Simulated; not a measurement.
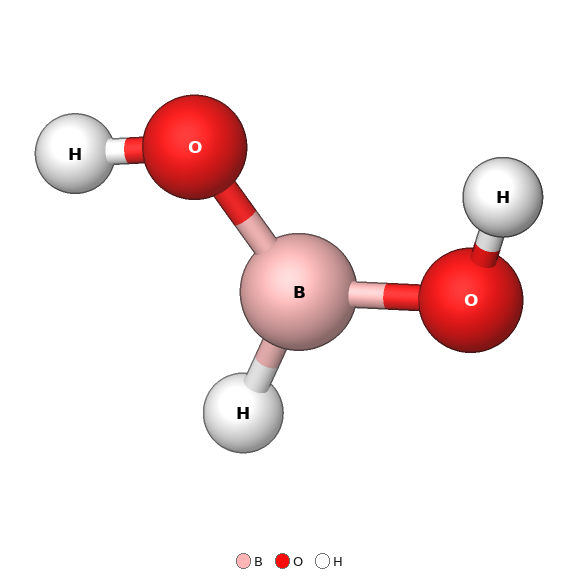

Ball-and-stick drawing of a structure. Every bond is drawn as one stick, whatever its order.

The computed structure is the end point of a PBE0-D4/def2-TZVP optimisation.

**Count the atoms of each element.**

BH3O2, 6 atoms: 1 boron, 3 hydrogen and 2 oxygen.

**How many sets of symmetry-equivalent atoms are there?**

6: 1 B, 1 O, 1 O, 1 H, 1 H, 1 H.

**Which point group does it belong to?**

Cs.

The parts below concern this one geometry. Atoms keep their numbers from picture to picture.

## Geometry

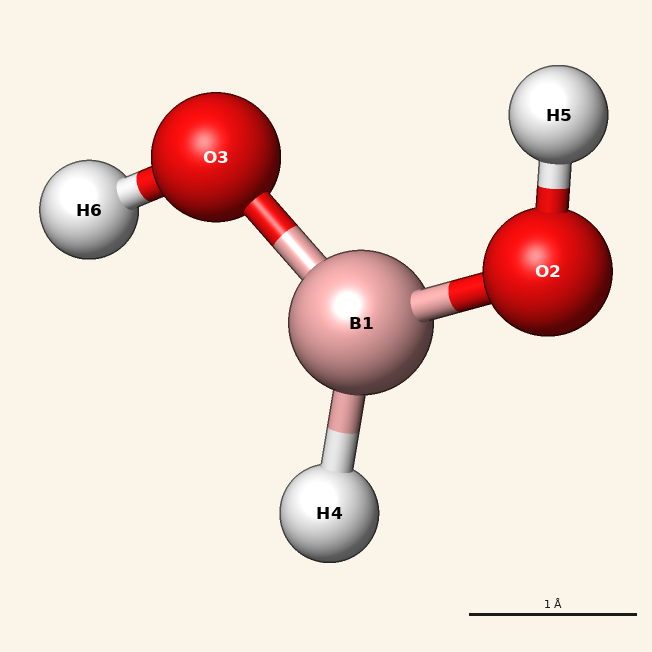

Numbered structure.

Estimate the angles O2–B1–O3, O2–B1–H4, O3–B1–H4, B1–O2–H5, B1–O3–H6.

```csv
angle,degrees
O2–B1–O3,119.3
O2–B1–H4,118.4
O3–B1–H4,122.3
B1–O2–H5,112.3
B1–O3–H6,113.2
```

## Electronic properties

Properties computed with RKS PBE0-D4/def2-TZVPP.

**Estimate the LUMO energy (Kohn–Sham orbital).**

0.92 eV.

**Estimate the HOMO energy (Kohn–Sham orbital).**

−9.41 eV.

## Vibrations

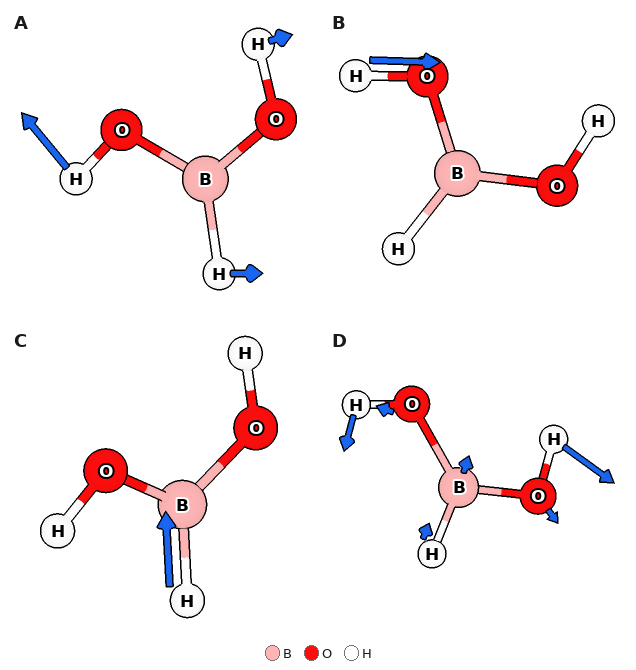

4 normal modes of one molecule or complex, as arrows. Harmonic vibrations computed with RKS PBE0-D4/def2-TZVP at a stationary point of the same level.

**Match the panels to the wavenumbers 476 cm⁻¹, 965 cm⁻¹, 2623 cm⁻¹, 3916 cm⁻¹.**

A: 965 cm⁻¹, B–O–H bending
B: 3916 cm⁻¹, O–H stretching
C: 2623 cm⁻¹, B–H stretching
D: 476 cm⁻¹, angle bending

## Dipole moment

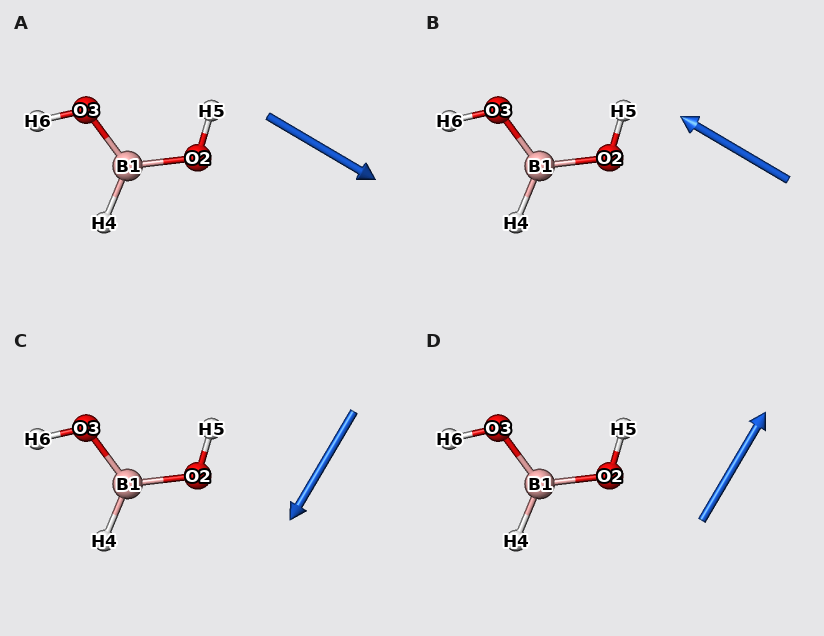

The same molecule four times, each with an arrow. Properties computed with RKS PBE0-D4/def2-TZVP.

**Which arrow points along the dipole moment, from the negative to the positive end?**

B. The dipole moment is 1.57 D; it points from the side of O2 to the side of H6 (the outermost atoms at the two ends).

## Charges

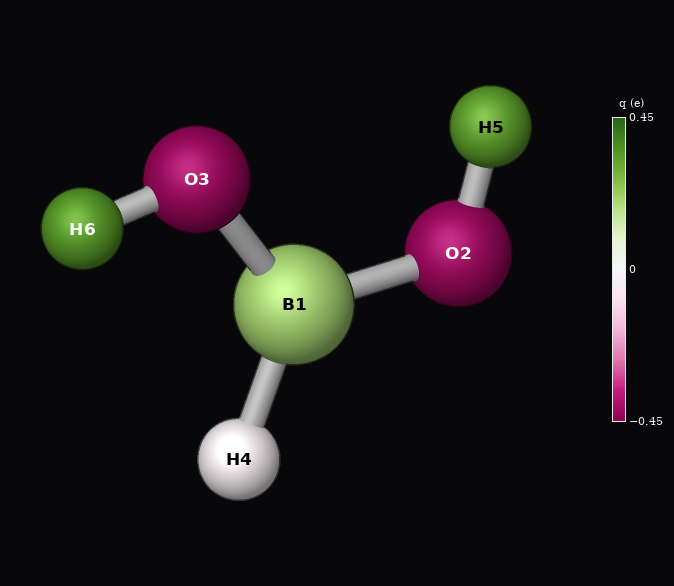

Atoms are coloured by their Mulliken charges. Properties computed with RKS PBE0-D4/def2-TZVP.

**Which atom carries the highest charge (most positive or least negative)?**

H6 (0.34 e).

**And the lowest?**

O2, O3 (−0.42 e).

Give the Mulliken charges atom by atom.

```csv
atom,value (e)
B1,0.20
O2,−0.42
O3,−0.42
H4,−0.02
H5,0.33
H6,0.34
```

Mulliken values depend strongly on the basis set and can even reverse the polarity of a bond.

Wall times with 6 atoms in the input: PBE0-D4/def2-TZVPP, 0.5 s; PBE0-D4/def2-TZVP relaxation, 4 s; PBE0-D4/def2-TZVP vibrational analysis, 13 s. They ran on 4 threads of Arm Neoverse V2. Launch command: `dft run in.yaml --threads 4 --pin off --events-out ev --progress --plain --max-ram 9574MiB`. Each time covers all that its run computed. The hosts were shared, so the times are rough. The program was a development build.
